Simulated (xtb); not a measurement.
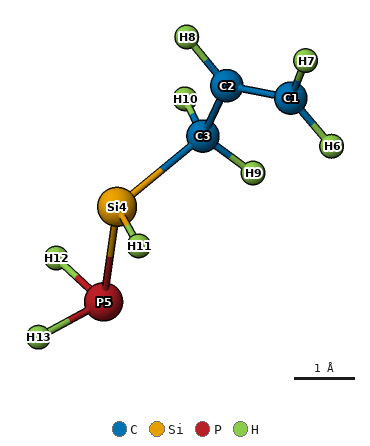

Figure 1. The input geometry (ball-and-stick view, seen at a tilt; atoms are numbered from 1 in the order of the input). Bond lengths as drawn: C–C 1.32 to 1.48 Å, C–H 1.08 to 1.09 Å, C–Si 1.93 Å, H–P 1.38 Å, H–Si 1.48 Å and P–Si 2.24 Å.

# Energy and gradient calculation, with input and output: C$_{3}$H$_{8}$PSi

The run: energy and gradient calculation of C$_{3}$H$_{8}$PSi, multiplicity 4. Method and program: GFN2-xTB (xtb 6.7.1).

The geometry is that of the parent species in another charge or spin state. The geometry comes from this level: GFN2-xTB.

### The input (coord)
```
$coord
     -3.916967619341     -2.240799444059     -1.489765590349  c
     -2.660866664302     -1.577978005846      0.564461193426  c
      0.122983376191     -1.288490860815      0.695513700169  c
      1.058416705142      2.230198080500      0.604523387268  si
      5.196557870108      2.580534406744     -0.185684489006  p
     -2.956211960320     -2.673679007427     -3.233151323883  h
     -5.944530367497     -2.400840349553     -1.515276893031  h
     -3.671038661482     -1.149803860529      2.290253576740  h
      1.014915209753     -2.209637860264     -0.921751711809  h
      0.854949893303     -2.169367796548      2.409589781510  h
     -0.322254996032      3.438394478279     -1.498533919567  h
      5.995666356429      2.276496370553      2.284622192889  h
      5.228361960786      5.184973848964     -0.004799904357  h
$end
```

### File input.inp
```
$chrg 0
$spin 3
$end
```

Machine: 1 thread of Intel Xeon @ 2.90GHz (Ice Lake), 64 GiB of memory available, shared host.

Launch command:
```bash
xtb coord -I input.inp --grad --parallel 1 > run.log
```

### Log
```
* xtb version 6.7.1
   ID    Z sym.   atoms
    1    6 c      1-3
    2   14 si     4
    3   15 p      5
    4    1 h      6-13

           -------------------------------------------------
          |                Calculation Setup                |
           -------------------------------------------------

          program call               : xtb coord -I input.inp --grad --parallel 1
          coordinate file            : coord
          omp threads                :                     1

           -------------------------------------------------
          |                 G F N 2 - x T B                 |
           -------------------------------------------------

      * Hamiltonian:
        H0-scaling (s, p, d)           1.850000    2.230000    2.230000
        zeta-weighting                 0.500000
      * Dispersion:
        s8                             2.700000
        a1                             0.520000
        a2                             5.000000
        s9                             5.000000
      * Repulsion:
        kExp                           1.500000    1.000000
        rExp                           1.000000
      * Coulomb:
        alpha                          2.000000
        third order                    shell-resolved
        anisotropic                    true
        a3                             3.000000
        a5                             4.000000
        cn-shift                       1.200000
        cn-exp                         4.000000
        max-rad                        5.000000

          ...................................................
          :                      SETUP                      :
          :.................................................:
          :  # basis functions                  40          :
          :  # atomic orbitals                  38          :
          :  # shells                           20          :
          :  # electrons                        29          :
          :  max. iterations                   250          :
          :  Hamiltonian                  GFN2-xTB          :
          :  restarted?                      false          :
          :  GBSA solvation                  false          :
          :  PC potential                    false          :
          :  electronic temp.          300.0000000     K    :
          :  accuracy                    1.0000000          :
          :  -> integral cutoff          0.2500000E+02      :
          :  -> integral neglect         0.1000000E-07      :
          :  -> SCF convergence          0.1000000E-05 Eh   :
          :  -> wf. convergence          0.1000000E-03 e    :
          :  Broyden damping             0.4000000          :
          :  net charge                          0          :
          :  unpaired electrons                  3          :
          ...................................................

 iter      E             dE          RMSdq      gap      omega  full diag
   1    -14.4064590 -0.144065E+02  0.729E+00    0.83       0.0  T
   2    -14.3138025  0.926565E-01  0.580E+00    2.67       1.0  T
   3    -14.5399479 -0.226145E+00  0.461E+00    0.11       1.0  T
   4    -14.6276705 -0.877226E-01  0.343E+00    0.27       1.0  T
   5    -14.5452833  0.823873E-01  0.401E+00    0.31       1.0  T
   6    -14.6826451 -0.137362E+00  0.206E+00    0.28       1.0  T
   7    -14.6333479  0.492972E-01  0.231E+00    0.50       1.0  T
   8    -14.6650078 -0.316599E-01  0.190E+00    0.38       1.0  T
   9    -14.6803240 -0.153162E-01  0.146E+00    0.34       1.0  T
  10    -14.6869669 -0.664286E-02  0.119E+00    0.29       1.0  T
  11    -14.6871629 -0.195997E-03  0.116E+00    0.29       1.0  T
  12    -14.6886652 -0.150238E-02  0.710E-01    0.26       1.0  T
  13    -14.6909675 -0.230223E-02  0.202E-01    0.23       1.0  T
  14    -14.6911002 -0.132756E-03  0.764E-02    0.22       1.0  T
  15    -14.6911018 -0.159013E-05  0.755E-02    0.22       1.0  T
  16    -14.6911098 -0.794101E-05  0.267E-02    0.22       1.0  T
  17    -14.6911096  0.132842E-06  0.210E-02    0.22       1.3  T
  18    -14.6911095  0.882273E-07  0.218E-02    0.22       1.3  T
  19    -14.6911098 -0.222950E-06  0.821E-03    0.22       3.4  T
  20    -14.6911101 -0.317846E-06  0.383E-03    0.22       7.2  T
  21    -14.6911100  0.123128E-06  0.530E-03    0.22       5.2  T
  22    -14.6911101 -0.128053E-06  0.633E-04    0.22      43.8  T
  23    -14.6911101  0.305932E-08  0.781E-04    0.22      35.5  T

   *** convergence criteria satisfied after 23 iterations ***

         #    Occupation            Energy/Eh            Energy/eV
      -------------------------------------------------------------
         1        2.0000           -0.7211859             -19.6245
       ...           ...                  ...                  ...
        10        2.0000           -0.4442888             -12.0897
        11        2.0000           -0.4400285             -11.9738
        12        2.0000           -0.4353974             -11.8478
        13        2.0000           -0.4047459             -11.0137
        14        1.0000           -0.3844449             -10.4613
        15        1.0000           -0.3154815              -8.5847
        16        0.9862           -0.2161944              -5.8829 (HOMO)
        17        0.0138           -0.2080851              -5.6623 (LUMO)
        18                         -0.1881528              -5.1199
        19                         -0.1770624              -4.8181
        20                         -0.1436652              -3.9093
        21                         -0.1004554              -2.7335
       ...                                ...                  ...
        38                          0.9777774              26.6067
      -------------------------------------------------------------
                  HL-Gap            0.0081093 Eh            0.2207 eV
             Fermi-level           -0.3033676 Eh           -8.2551 eV

 SCC (total)                   0 d,  0 h,  0 min,  0.010 sec
 SCC setup                      ...        0 min,  0.000 sec (  0.699%)
 Dispersion                     ...        0 min,  0.000 sec (  0.441%)
 classical contributions        ...        0 min,  0.000 sec (  0.156%)
 integral evaluation            ...        0 min,  0.001 sec ( 11.900%)
 iterations                     ...        0 min,  0.007 sec ( 63.351%)
 molecular gradient             ...        0 min,  0.002 sec ( 22.442%)
 printout                       ...        0 min,  0.000 sec (  0.927%)

         :::::::::::::::::::::::::::::::::::::::::::::::::::::
         ::                     SUMMARY                     ::
         :::::::::::::::::::::::::::::::::::::::::::::::::::::
         :: total energy             -14.486863203233 Eh    ::
         :: gradient norm              0.136881431750 Eh/a0 ::
         :: HOMO-LUMO gap              0.220665653597 eV    ::
         ::.................................................::
         :: SCC energy               -14.691111180752 Eh    ::
         :: -> isotropic ES            0.011839835540 Eh    ::
         :: -> anisotropic ES         -0.004764930908 Eh    ::
         :: -> anisotropic XC          0.002198692686 Eh    ::
         :: -> dispersion             -0.008886402273 Eh    ::
         :: repulsion energy           0.204247977519 Eh    ::
         :: add. restraining           0.000000000000 Eh    ::
         :: total charge              -0.000000000011 e     ::
         :::::::::::::::::::::::::::::::::::::::::::::::::::::

           -------------------------------------------------
          |                Property Printout                |
           -------------------------------------------------

    * Orbital Energies and Occupations

         #    Occupation            Energy/Eh            Energy/eV
      -------------------------------------------------------------
         1        2.0000           -0.7211859             -19.6245
       ...           ...                  ...                  ...
         4        2.0000           -0.5805381             -15.7972
         5        2.0000           -0.5486398             -14.9292
         6        2.0000           -0.5149415             -14.0123
         7        2.0000           -0.4883869             -13.2897
         8        2.0000           -0.4712397             -12.8231
         9        2.0000           -0.4641111             -12.6291
        10        2.0000           -0.4442888             -12.0897
        11        2.0000           -0.4400285             -11.9738
        12        2.0000           -0.4353974             -11.8478
        13        2.0000           -0.4047459             -11.0137
        14        1.0000           -0.3844449             -10.4613
        15        1.0000           -0.3154815              -8.5847
        16        0.9862           -0.2161944              -5.8829 (HOMO)
        17        0.0138           -0.2080851              -5.6623 (LUMO)
        18                         -0.1881528              -5.1199
        19                         -0.1770624              -4.8181
        20                         -0.1436652              -3.9093
        21                         -0.1004554              -2.7335
        22                         -0.0741502              -2.0177
        23                         -0.0627792              -1.7083
        24                         -0.0327456              -0.8911
        25                          0.0666478               1.8136
        26                          0.0800685               2.1788
        27                          0.1289277               3.5083
       ...                                ...                  ...
        38                          0.9777774              26.6067
      -------------------------------------------------------------
                  HL-Gap            0.0081093 Eh            0.2207 eV
             Fermi-level           -0.3033676 Eh           -8.2551 eV

     #   Z          covCN         q      C6AA      α(0)
     1   6 c        2.838    -0.096    30.409     9.037
     2   6 c        2.909    -0.059    29.477     8.903
     3   6 c        3.702    -0.112    22.818     6.830
     4  14 si       2.738     0.385   179.899    29.456
     5  15 p        2.883    -0.328   175.833    23.827
     6   1 h        0.926     0.031     2.570     2.507
     7   1 h        0.926     0.036     2.508     2.476
     8   1 h        0.925     0.019     2.746     2.591
     9   1 h        0.924     0.048     2.340     2.392
    10   1 h        0.924     0.054     2.265     2.354
    11   1 h        0.914    -0.033     3.694     3.006
    12   1 h        0.977     0.050     2.317     2.379
    13   1 h        0.977     0.006     2.952     2.685

 Mol. C6AA /au·bohr⁶  :       3022.099218
 Mol. C8AA /au·bohr⁸  :     114929.193708
 Mol. α(0) /au        :         98.443430

Wiberg/Mayer (AO) data.
largest (>0.10) Wiberg bond orders for each atom

 ---------------------------------------------------------------------------
     #   Z sym  total        # sym  WBO       # sym  WBO       # sym  WBO
 ---------------------------------------------------------------------------
     1   6 c    3.604 --     2 c    1.423     7 h    0.976     6 h    0.976
                             4 si   0.146
     2   6 c    3.895 --     1 c    1.423     3 c    1.169     8 h    0.971
                             4 si   0.163     5 p    0.147
     3   6 c    3.946 --     2 c    1.169     9 h    0.971    10 h    0.966
                             4 si   0.650
     4  14 si   2.807 --     5 p    0.934    11 h    0.869     3 c    0.650
                             2 c    0.163     1 c    0.146
     5  15 p    3.113 --    13 h    0.969    12 h    0.940     4 si   0.934
                             2 c    0.147
     6   1 h    0.999 --     1 c    0.976
     7   1 h    0.998 --     1 c    0.976
     8   1 h    1.000 --     2 c    0.971
     9   1 h    0.997 --     3 c    0.971
    10   1 h    0.997 --     3 c    0.966
    11   1 h    0.996 --     4 si   0.869
    12   1 h    0.983 --     5 p    0.940
    13   1 h    0.986 --     5 p    0.969
 ---------------------------------------------------------------------------

Topologies differ in total number of bonds
Writing topology from bond orders to xtbtopo.mol

molecular dipole:
                 x           y           z       tot (Debye)
 q only:       -0.718       0.080       0.463
   full:       -0.314      -0.093       0.249       1.046
molecular quadrupole (traceless):
                xx          xy          yy          xz          yz          zz
 q only:       -6.900      -4.611       2.691       1.906       1.646       4.209
  q+dip:       -4.784      -3.010       0.424       2.954       0.832       4.359
   full:       -4.091      -1.276       1.978       2.692       0.685       2.112

           -------------------------------------------------
          | TOTAL ENERGY              -14.486863203233 Eh   |
          | GRADIENT NORM               0.136881431750 Eh/α |
          | HOMO-LUMO GAP               0.220665653597 eV   |
           -------------------------------------------------

------------------------------------------------------------------------
------------------------------------------------------------------------
 total:
 *  cpu-time:     0 d,  0 h,  0 min,  0.018 sec
 * ratio c/w:     0.998 speedup
 SCF:
 *  cpu-time:     0 d,  0 h,  0 min,  0.010 sec
 * ratio c/w:     0.997 speedup
```

### Standard error
```
normal termination of xtb
```

### Key numbers

| quantity | value |
| --- | --- |
| outcome | converged |
| electrons treated | 29 |
| total energy | −14.486863 hartree |
| dispersion energy | −0.008886 hartree |
| basis functions | 40 |
| largest force | 4.935 eV/Å |
| dipole moment | 1.05 D |
| peak memory | 0.072 GiB |
